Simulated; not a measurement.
# A field across six layers of Na₂S(110)

Six layers of Na₂S(110) in a weak electric field along the normal (PBE in the unnamed code), with the atoms held in place. The curve is the change of the local field over that of the applied one, averaged over planes and then over 2.3 Å along z; ticks mark the 6 atomic layers.

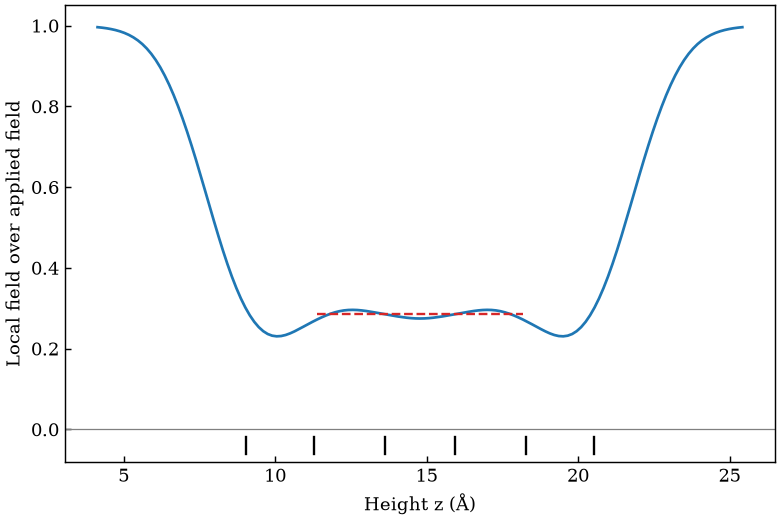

At the edges of the plot the field comes close to the applied one. In the middle it averages 0.29 of the applied field (dashed), whose inverse, about 3.5, is a rough figure for the permittivity of the interior across the layers, from the electrons alone since the atoms are held.

Values given without a source come from calculations.

Wall times in the study that this comes from, which may hold more runs than are used here (unnamed code, SCF, PBE, Na2S, 18 atoms, k-mesh 6×4×1, cutoff 420 eV): 2 runs, 36 s each, on 4 threads of Arm Neoverse V1, shared host.
